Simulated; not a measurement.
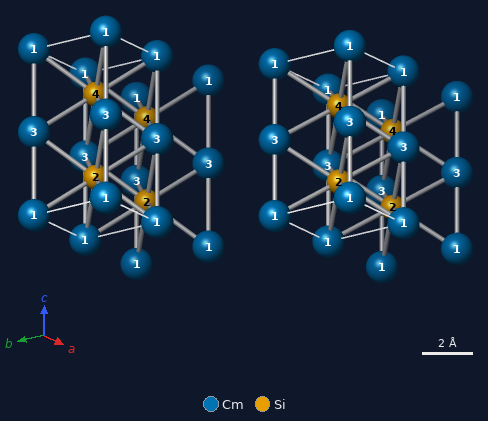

Two geometries of a crystal of CmSi (built on the CsCl type), drawn at one scale. One is the start of a relaxation, the other its converged end. Style: ball-and-stick. Shown: the cell of the calculation, repeated 2 × 1 × 1 with one cell outlined, from a free direction.

These are results of DFT PBE+U, scalar-relativistic, plane waves, PAW, not measurements. Set-up: plane-wave cutoff 420 eV; k-point mesh 8 × 8 × 4; occupations gaussian; smearing width 0.05 eV; U Cm 4.0 eV; collinear spin; cell relaxed at fixed volume; force threshold 0.01 eV/Å; at most 40 steps.

**Which of the two is the end point?**

The right one is the relaxed one. No atom moves by more than 0.005 Å relative to the cell. The drawn cell changes at constant volume: a = b 3.597 → 3.761 Å (+4.6 %), c 7.193 → 6.579 Å (−8.5 %). Some distances before and after: Cm1–Cm3 3.597 → 3.289 Å, Cm1–Si2 3.115 → 3.127 Å. The space group (tolerance 0.01 Å) goes from Pm-3m (No. 221) to P4/mmm (No. 123). Over 6 accepted moves (7 points after the start) the energy falls by 21.7 meV per atom. The largest force component goes from 0.00014 to under 0.0001 eV/Å. The pressure goes from −0.03 to −0.84 GPa. The SCF was repeated once at an unchanged geometry on a basis and grid sized afresh for the cell, which shifted the energy by 0.3 meV per atom at most. The run may lie on a higher electronic state than the lowest, so the end point isn't shown to be the ground-state structure.

Timing: the PBE+U fixed-volume relaxation behind this (4 atoms in its input) needed 1.8 min of wall time on 2 threads (processor not recorded). The program was a development build.
